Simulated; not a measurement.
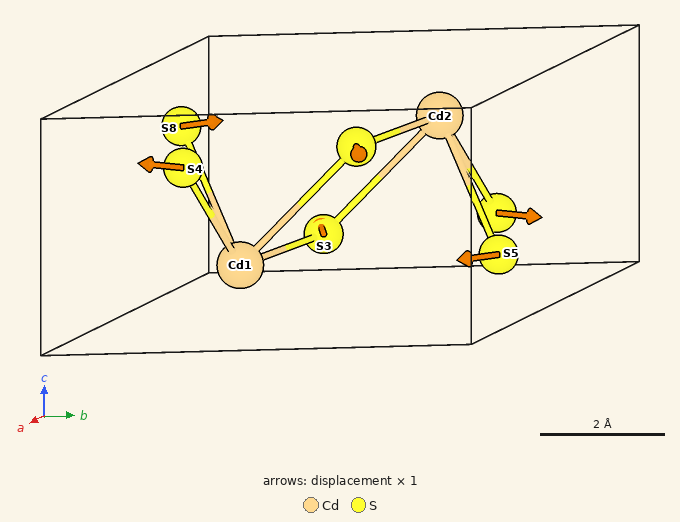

This is a relaxation of crystalline CdS$_{3}$ (a generated structure, set up in P6_3/m) (coarse preliminary run). The starting structure is drawn; orange arrows show the displacements (the part carried along by the change of the cell is left out), at their true length.

The picture is a ball-and-stick view of the cell of the calculation, seen slightly off an axis.

Level of theory: DFT PBE, scalar-relativistic, plane waves, PAW.

The input:
```yaml
crystal:
  lattice:
    - [7.05058229, 0.0, 0.0]
    - [-3.52529114, 6.10598337, 0.0]
    - [0.0, 0.0, 3.92920901]
  atoms:
    - { symbol: Cd, position: [0.66666667, 0.33333333, 0.25] }
    - { symbol: Cd, position: [0.33333333, 0.66666667, 0.75] }
    - { symbol: S, position: [0.29710001, 0.3829, 0.25] }
    - { symbol: S, position: [0.91420001, 0.29710001, 0.75] }
    - { symbol: S, position: [0.6171, 0.91420001, 0.25] }
    - { symbol: S, position: [0.70289999, 0.6171, 0.75] }
    - { symbol: S, position: [0.08579999, 0.70289999, 0.25] }
    - { symbol: S, position: [0.3829, 0.08579999, 0.75] }
basis:
  ecutwfc: 420
kpoints:
  mp_grid: { grid: [3, 3, 4] }
hamiltonian:
  xc: pbe
scf:
  occupations: { method: gaussian, width: 0.1 }
  lower_state_search: "off"
output:
  forces: true
  stress: true
  eigenvalues: true
relax:
  adjacent_minimum: "off"
  f_tol: 0.04
  max_steps: 70
  cell: { stress_tol: 0.4 }
```

Run as
```bash
dft run input.yaml --threads 1 --pin off --max-ram 2560MiB --backend cpu --events-out ev --progress --plain --runs-dir out
```

Which element moves most?

Answer. Sulfur: up to 0.84 Å, against 0.00 Å for cadmium.

What happened in the run?

Answer. The largest moves relative to the cell, 0.84 Å, are those of S3, S4, S5, S6, S7 and S8. S8 goes along [−1 1 0]. Cd stays in place. The volume changes by −7.9 %, with a = b 7.051 → 7.125 Å (+1.1 %), c 3.929 → 3.544 Å (−9.8 %). Among the contacts that change: Cd1–S3 2.797 → 3.558 Å, S3–S4 3.143 → 2.662 Å, Cd1–S4 2.723 → 2.768 Å. Among the angles between lasting bonds that change: S4–Cd1–S4 92.3° → 79.6°, Cd1–S4–Cd1 92.3° → 79.6°, S4–Cd1–S6 73.7° → 83.4°. The space group (tolerance 0.01 Å) goes from P6_3/m (No. 176) to P6_3/mmc (No. 194). Over 9 accepted moves (10 points after the start) the energy falls by 267 meV per atom. Largest force component: 0.86 eV/Å at the start, 0.0088 eV/Å at the end. The pressure goes from 0.02 to −0.04 GPa. At 1 point the geometry stayed and the basis and grid were re-selected for the new cell (energy shift of 0.2 meV per atom at most each time).

Limits of the set-up: the k-point mesh may be coarse for a cell with partly filled bands.

The PBE cell relaxation behind this (8 atoms in its input) needed 1.8 min of wall time on one thread of Arm Neoverse N1, with a peak memory of 0.41 GiB. The host was shared with other jobs. The program was a development build.
